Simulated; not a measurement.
Input of the run:

```
crystal:
  lattice:
    - [0.0, 4.213324, 0.0]
    - [4.213324, 0.0, 0.0]
    - [2.106662, 2.106662, -4.998306]
  atoms:
    - { symbol: Si, position: [0.375, 0.375, 0.25] }
    - { symbol: Si, position: [0.625, 0.625, 0.75] }
    - { symbol: Os, position: [0.75, 0.25, 0.5] }
    - { symbol: Os, position: [0.25, 0.75, 0.5] }
    - { symbol: La, position: [0.0, 0.0, 0.0] }
  symmetry: { tolerance: 0.0003 }
kpoints:
  mp_grid: { grid: [9, 9, 7], shift: [0, 0, 0] }
  band_path:
    path:
      - [0.0, 0.0, 0.0]
      - [0.5, 0.5, 0.5]
      - [0.5, 0.5, 0.25]
      - [0.0, 0.5, 0.0]
      - [0.0, 0.0, 0.0]
      - [0.0, 0.0, -0.5]
      - [0.0, 0.41117933, -0.29441034]
    npoints: 8
magnetization:
  spin_polarized: false
scf:
  occupations: { method: methfessel_paxton, width: 0.2706 }
  lower_state_search: "off"
  max_iter: 200
hamiltonian:
  pseudopotentials: { kind: paw }
  xc: r2scan
basis:
  ecutwfc: 500
  fft_grid_basis: typed
output:
  forces: true
  stress: true
  eigenvalues: true
  bader: true
  populations: true
  elf: true
  write_potential: true
  volumetric_format: npy
  dos:
    e_range: [-12, 8]
    de: 0.05
    projected: { site_lists: { La: [La], Os: [Os], Si: [Si] } }
checkpoint:
  read: saved_state
```

What will the band structure and density of states look like? The path is Γ–X–P–N–Γ–M–S.

A metal: 5 bands cross the Fermi level along this path. Bands cross the Fermi level on Γ–X, P–N, Γ–M and M–S, and not on X–P and N–Γ. At Γ the nearest levels lie 0.39 eV below and 0.45 eV above the Fermi level. The density of states at the Fermi level is about 2.9 per eV and cell (mean within 0.25 eV), or 0.58 per atom.

The structure was built from a prototype or by substitution, so it need not be a known phase. The atoms aren't at rest in this cell (largest force 1.7 eV/Å), so the relaxed material can differ. Spin-orbit coupling is left out, which matters for Os.

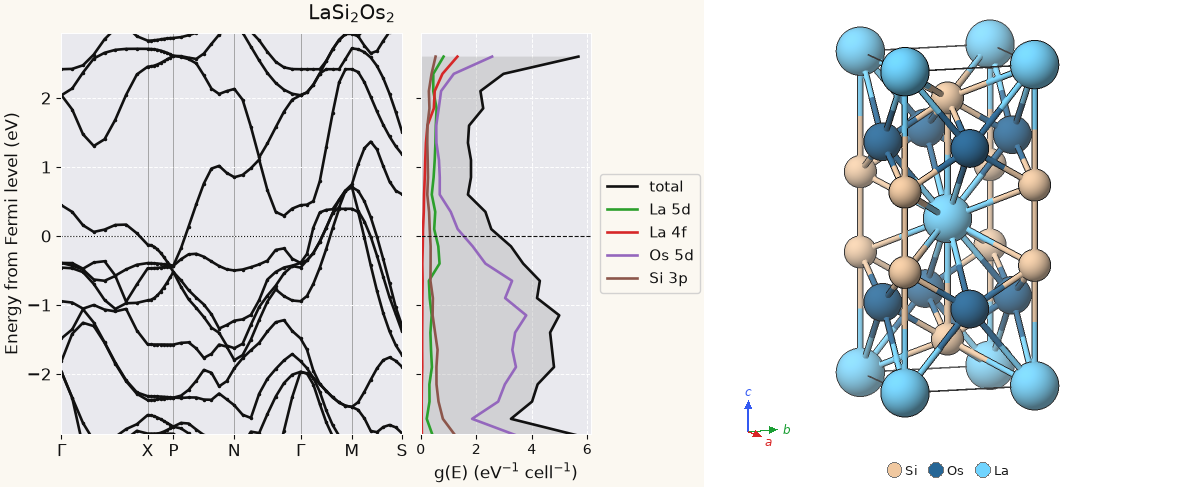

Band structure and density of states, beside the structure. Energies are counted from the Fermi level. The path runs straight from each named point to the next. The partial curves are projected on Löwdin-orthogonalised atomic shells.

(Drawn from a calculation with the program.)

Cost: the run behind this (5 atoms in its input) took 2.8 min of wall time on one thread (processor not recorded). The program was a development build.
